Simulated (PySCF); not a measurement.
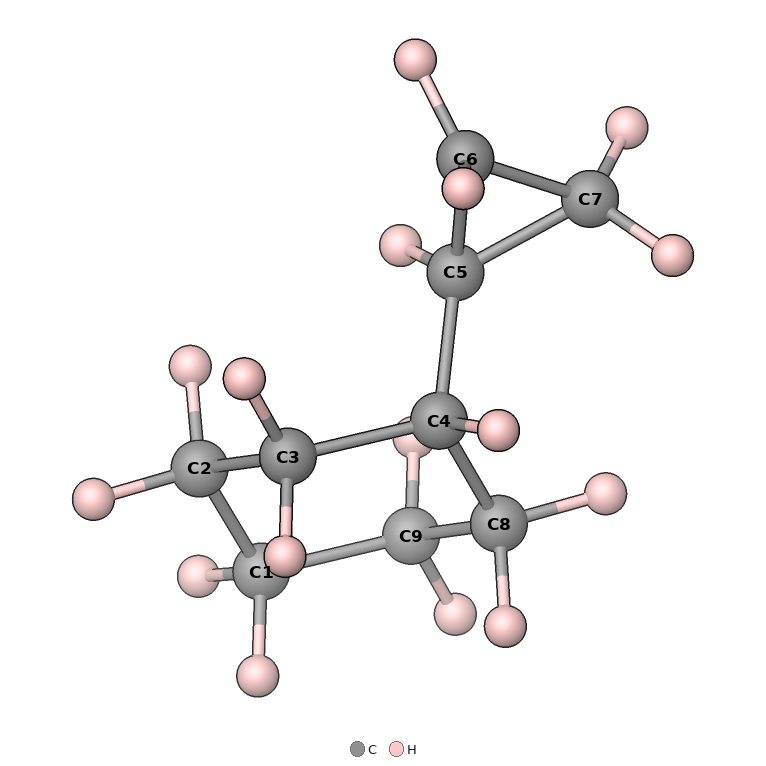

Atoms fade into the background with distance from the viewer. Computed geometry: PBE0-D3(BJ)/def2-SVP optimisation. No frequency run is at hand to confirm it as a minimum.

Question: How is the 6-membered ring C1–C2–C3–C4–C8–C9 puckered?

Answer: It is a chair (Cremer–Pople θ = 1°, folded into 0 to 90°). The Cremer–Pople amplitude Q is 0.55 Å.

Question: Give the torsion angles round the ring, beginning with the bond from its second to its third atom.

Answer: 55°, −54°, 53°, −55°, 55°, −55°.

Question: Are the substituents other than hydrogen axial or equatorial?

Answer: C5 on C4 is axial.

Run time: the PBE0-D3(BJ)/def2-SVP geometry optimisation behind this (25 atoms in its input) took 89 s on one thread of Intel Xeon Platinum 8488C, with a peak memory of 0.84 GiB. The host was shared with other jobs, which can slow a run.
